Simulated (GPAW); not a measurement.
**Run report: NaCl, excited-state calculation**

NaCl, SMILES [Na][Cl], computed with TDDFT (HCTH407)/real-space grid, RKS, scalar-relativistic datasets (GPAW 26.7.0).

The geometry comes from this level: PBE0-D4/def2-TZVP.

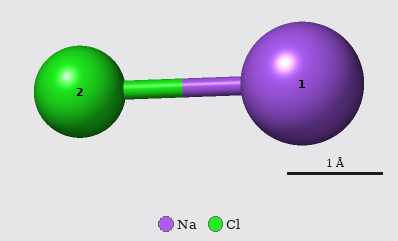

The structure as given in the input (ball-and-stick view, seen at a tilt; atoms are numbered from 1 in the order of the input). Sticks mark near contacts. Bond lengths as drawn: Cl–Na 2.36 Å.

## Key numbers

| quantity | value |
| --- | --- |
| outcome | converged |
| energy relative to the program's reference atoms | −4.5689 eV |
| HOMO | −5.51 eV |
| LUMO | −2.44 eV |
| dipole moment | 8.67 D |
| lowest excitation | 3.11 eV |
| hardware | 1 thread of Arm Neoverse V2, 24 GiB of memory available, shared host |
| wall time | 2.8 min |
| peak memory | 0.65 GiB |

## Remarks

Further notes kept with the run: datasets made with stock radii, not tested.

## The input (calc.py)
```python
from ase.io import read
from ase.units import Hartree
from gpaw import GPAW, setup_paths
from gpaw.atom.configurations import parameters
from gpaw.atom.generator import Generator
from gpaw.lrtddft import LrTDDFT

# Geometry
system = read('gs.xyz')
system.set_cell([13.0, 13.0, 13.0])
system.center()

# No datasets are shipped for this functional: make them
for symbol in ['Cl', 'Na']:
    Generator(symbol, xcname='HCTH407', scalarrel=True, nofiles=True, txt=None).run(**parameters[symbol])
setup_paths.insert(0, '.')

# DFT calculator
calc = GPAW(mode='fd',
            h=0.2,
            xc='HCTH407',
            nbands=20,
            convergence={'bands': 15, 'eigenstates': 1e-06},
            maxiter=150,
            poissonsolver={'name': 'fd'},
            symmetry='off',
            legacy_gpaw=True,
            txt='gs.txt')
system.calc = calc
system.get_potential_energy()

# Casida equation
lr = LrTDDFT(calc, restrict={'jend': 14, 'istart': 3}, txt='lr.txt')
lr.diagonalize()
energies = [x.get_energy() * Hartree for x in lr][:10]
strengths = [x.get_oscillator_strength()[0] for x in lr][:10]
for n, (e, f) in enumerate(zip(energies, strengths), 1):
    print(f'{n:3d} {e:8.3f} eV  f = {f:.4f}')
```

## File gs.xyz
```
2

Na    -0.989600     0.304100    -0.517000
Cl     1.019100    -0.364200     0.521000
```

Command:
```bash
python3 -u calc.py | tee calc.out
```

## What the program printed
```
1    3.108 eV  f = 0.0119
  2    3.108 eV  f = 0.0119
  3    3.726 eV  f = 0.1099
  4    5.243 eV  f = 0.0000
  5    5.245 eV  f = 0.0001
  6    5.256 eV  f = 0.0000
  7    5.579 eV  f = 0.0307
  8    5.590 eV  f = 0.0296
  9    5.759 eV  f = 0.1258
 10    5.866 eV  f = 0.1405
```

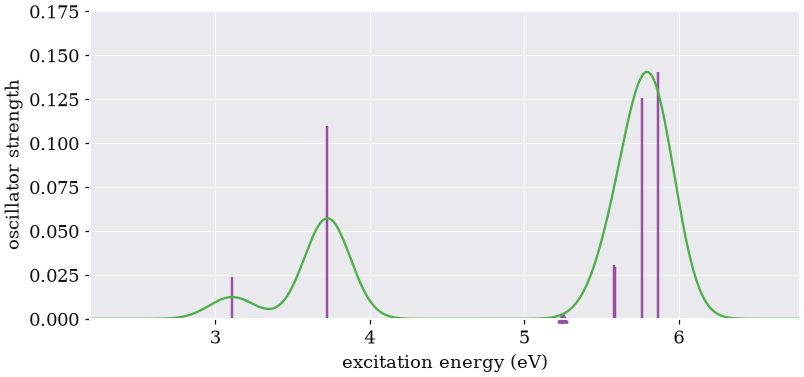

Computed excitations as sticks (degenerate states added up, dark ones marked on the axis), with a Gaussian envelope of 0.35 eV full width at half maximum, scaled to the tallest. Of the 10 states the lowest lies at 3.11 eV (f = 0.012); the strongest line is at 5.87 eV, or 211 nm (f = 0.141).

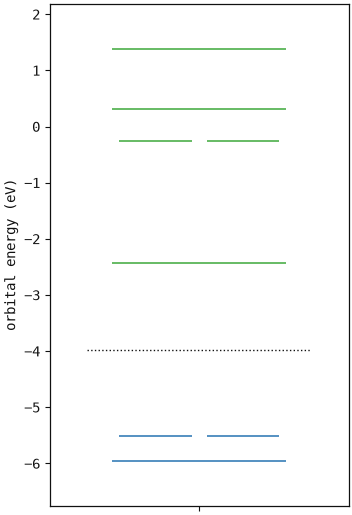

Orbital energies near the frontier; the dotted line parts filled from empty levels, and levels within 0.02 eV of each other stand side by side. Highest filled −5.51 eV, lowest empty −2.44 eV, 3.07 eV apart.
